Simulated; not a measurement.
Consider SnS2/SnS2/SnS2 (1T multilayer).

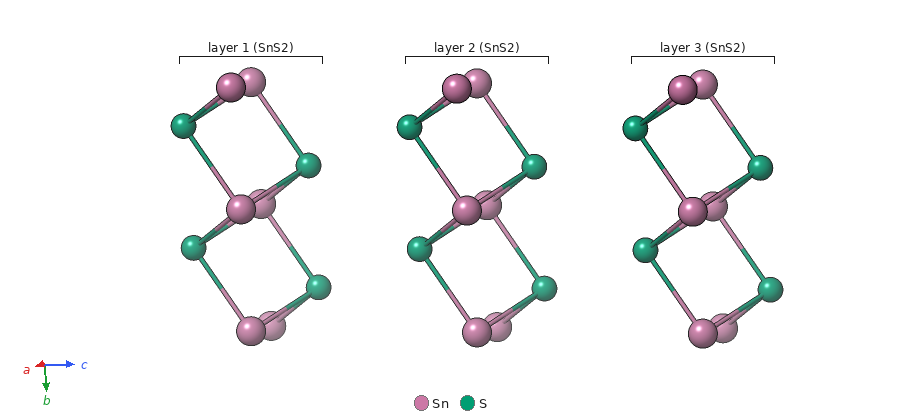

The structure (tin pink, sulfur teal). 1×2×1 cells are drawn. Some periodic images of atoms are drawn too.

The cell holds 9 atoms: 3 Sn and 6 S. Its edges and angles: a = 3.669 Å, b = 3.669 Å, c = 52.400 Å, α = 90.0°, β = 90.0°, γ = 120.0°. Regions: layer 1 (SnS2), 3 atoms (1 Sn and 2 S); layer 2 (SnS2), 3 atoms (1 Sn and 2 S); layer 3 (SnS2), 3 atoms (1 Sn and 2 S). Vacuum lies along c.

```xyz
9
Lattice="3.6694 0.0000 0.0000 -1.8347 3.1778 0.0000 0.0000 0.0000 52.4000" Properties=species:S:1:pos:R:3
Sn    0.0000    0.0000   20.3813
S     0.0000    2.1185   21.8602
S     1.8347    1.0593   18.9000
Sn    0.0000    0.0000   26.2000
S     0.0000    2.1185   27.6780
S     1.8347    1.0593   24.7220
Sn    0.0000    0.0000   32.0187
S     0.0000    2.1185   33.5000
S     1.8347    1.0593   30.5398
```

The structure was relaxed with PBE-D3(BJ). At the settings of the band run the largest force is still 0.09 eV/Å. The runs that relaxed it are not among those shown.

Gaps computed with an electronic-structure code without a self-energy: PBE 1.47 eV, PBE+SOC 1.47 eV and HSE06 2.33 eV.

What gap should G0W0 on PBE give (6×6×1 mesh, 812 empty bands, screening to 70 eV, PAW set soft_1 files)?

About 2.37 eV: on its mesh the run moves the gap from 1.53 eV by +0.90 eV, and the mesh misses the edges by 0.06 eV. Among the scalar-relativistic levels given, HSE06 is nearest (−0.04 eV). Bands and cutoff are finite, so the gap is not at the basis limit. The miss can reach some tenths of an eV and take either sign; the mesh is an error of its own. The mesh in the plane is coarse for a sheet; gap and any exciton binding can still move on denser ones. The many-body steps are scalar-relativistic: spin-orbit coupling is not in them.

Wall times in the study that this comes from, which may hold more runs than are used here (SnS2, 9 atoms, k-mesh 6×6×1, cutoff 420 eV), all on 1 × NVIDIA H100 80GB HBM3 (shared by up to 6 runs) with 3 threads of AMD EPYC 7R13 (Zen 3), shared host:

| run | level | empty bands | screening cutoff | frequencies | wall time |
| --- | --- | --- | --- | --- | --- |
| SCF and bands | PBE | – | – | – | 10 s |
| G0W0 | PBE | 812 | 70 eV | contour deformation | 70 s |
| SCF and bands | HSE06 | – | – | – | 50 s |
| SCF and bands | PBE, spin-orbit | – | – | – | 9.7 s |

[Paths, hosts, dates, memory and timing lines, banners, echoed tables and standing remarks are left out of the program output.]

[Logs are printed without paths, hosts, clocks, repeated set-up lines and the standing remarks that a program may print on its own settings, such as how far it seeks lower states.]

[Runs of the session that timed out or met a known fault of the program may be left out.]

[Cells called generated may have been cut or substituted from an entry of the Crystallography Open Database or the Materials Project.]

[Hosts, paths, dates, database ids (printed as entryN), source tags and the programs' standing remarks are cut or masked in the printed files.]
